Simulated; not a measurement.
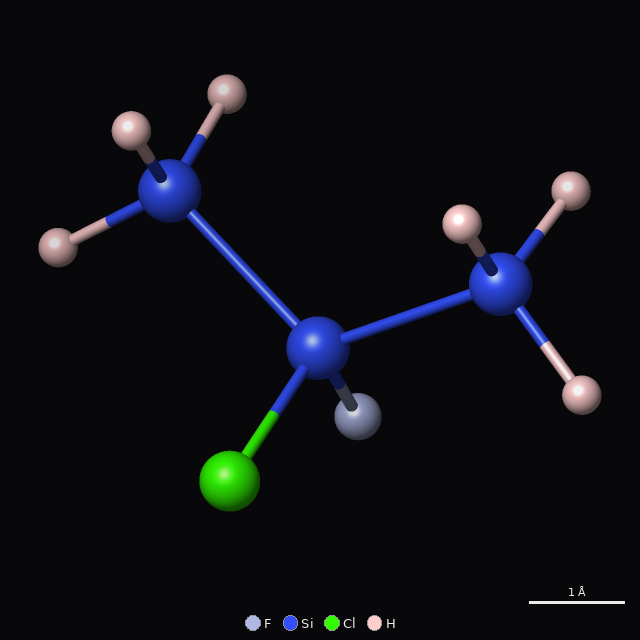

The picture shows a molecular structure as a ball-and-stick model.

Question: What is the molecular formula?

Answer: ClFH₆Si₃, 11 atoms: 1 chlorine, 1 fluorine, 6 hydrogen and 3 silicon.

Question: What is the point group of this geometry?

Answer: Cs.

Question: Give a SMILES string for it.

Answer: F[Si]([SiH3])([SiH3])Cl

The parts below concern this one geometry. Atoms keep their numbers from picture to picture. The geometry was computed by an optimisation with PBE0-D4/def2-TZVP.

**Vibrations**

Harmonic vibrations computed with RKS PBE0-D4/def2-TZVP at a stationary point of the same level.

Question: How many vibrational modes are there, and where do they lie?

Answer: 27 modes: 84, 85, 94, 107, 127, 194, 228, 350, 419, 487, 501, 529, 555, 581, 850, 856, 892, 927, 932, 933, 936, 2217, 2221, 2232, 2234, 2238, 2239 cm⁻¹.

**Charges**

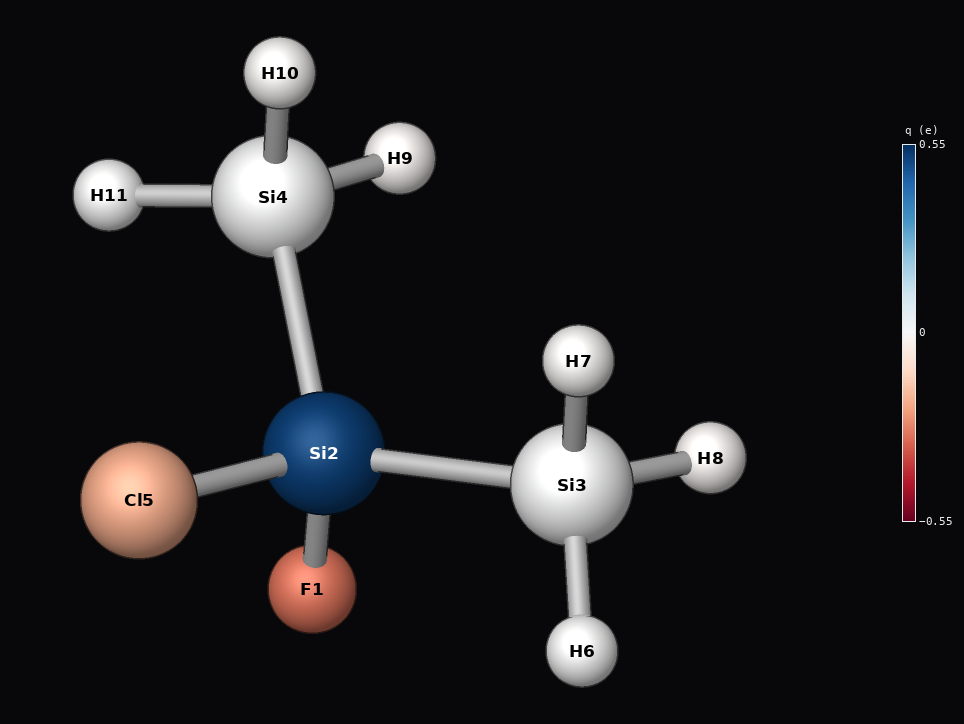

Atoms are coloured by their Mulliken charges. Properties computed with RKS ωB97M-V/def2-TZVPP.

Give the Mulliken charges atom by atom.

| atom | value (e) |
| --- | --- |
| F1 | −0.29 |
| Si2 | 0.52 |
| Si3 | 0.00 |
| Si4 | 0.00 |
| Cl5 | −0.20 |
| H6 | 0.00 |
| H7 | 0.00 |
| H8 | −0.01 |
| H9 | −0.01 |
| H10 | 0.00 |
| H11 | 0.00 |

**Electronic properties**

Properties computed with RKS PBE0-D4/def2-QZVPP.

Question: Give the dispersion correction at this level.

Answer: −26.5 kJ/mol.

Question: Estimate the HOMO–LUMO gap.

Answer: 6.76 eV.

Question: What is the HOMO energy (Kohn–Sham orbital)?

Answer: −7.81 eV.

Mulliken values depend strongly on the basis set and can even reverse the polarity of a bond.

Wall time of the runs with 11 atoms in the input: PBE0-D4/def2-QZVPP single point, 5 s; wB97M-V/def2-TZVPP single point, 5.5 s; PBE0-D4/def2-TZVP relaxation, 12 s; PBE0-D4/def2-TZVP vibrational analysis, 77 s. They ran on 4 threads of AMD EPYC 9R45. Launch command: `dft run in.yaml --threads 4 --pin off --events-out ev --progress --plain --max-ram 10444MiB`. Each time covers all that its run computed. The hosts were shared, so the times are rough. The program was a development build.
